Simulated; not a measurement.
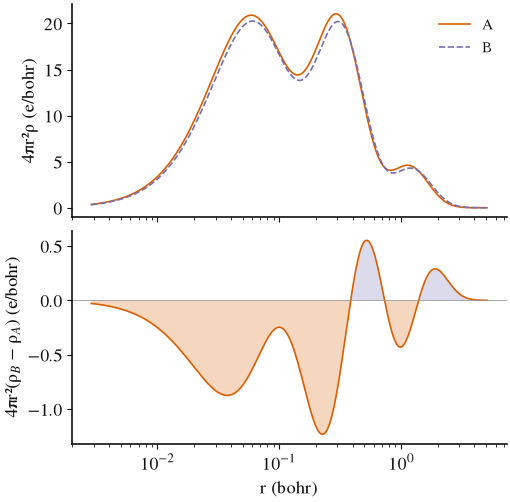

Two nuclei with the same 15 electrons, [Ne] 3s2 3p3 (high spin), were computed: Ar³⁺; Z = 17.5 with 15 electrons. The calculation used the in-house radial solver at this level: non-relativistic Kohn-Sham, SCAN, spin-polarised, spherical densities, point nucleus.

The plot shows both radial densities and the radial density of run B less that of run A; on the logarithmic r axis, areas aren't charges.

### Assign A and B and describe the change of the density.

A is Ar³⁺; B is Z = 17.5 with 15 electrons. B holds 0.44 electrons more than A where the difference is positive (most at r = 0.52 bohr) and 0.44 electrons fewer where it is negative (most at r = 0.23 bohr), with no net change. The larger nuclear charge draws every shell in.

Of two timed runs behind this, the shorter took 0.53 s of wall time and the longer 0.7 s, on one thread (processor not recorded).
